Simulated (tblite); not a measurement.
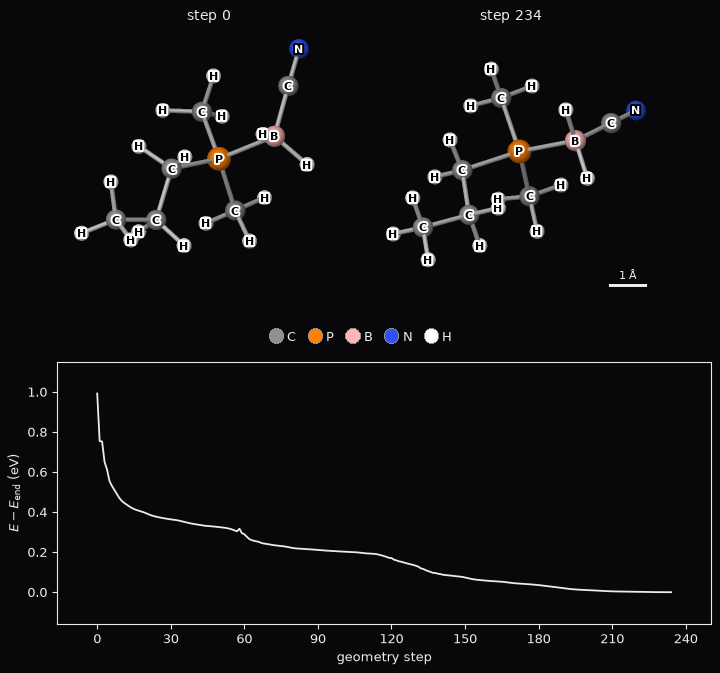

First and last geometry of a relaxation of C₆H₁₅BNP, with the history of the run. The picture is a ball-and-stick view, seen from a free direction.

Method: GFN2-xTB geometry optimisation, gas phase in tblite 0.8.0. 

**Read the history and describe the run.**

It converged. Over 234 geometry steps the energy falls by 0.992 eV. The atom that moves furthest after the best rigid fit is the N atom (2.09 Å). Largest moves by element: N 2.09 Å, H 1.84 Å, C 1.22 Å, B 0.26 Å, P 0.21 Å. Some distances before and after: C–P 1.795 → 1.846 Å, C–H 1.128 → 1.092 Å, C–C 1.493 → 1.526 Å, B–P 1.898 → 1.928 Å. Among the angles between lasting bonds that change: C–P–C 115.5° → 104.4°, C–P–B 108.3° → 118.9°, P–B–C 108.7° → 98.9°. Among other motions, groups turn about C–P by about 60°, B–P by about 55°, C–C by about 55°.
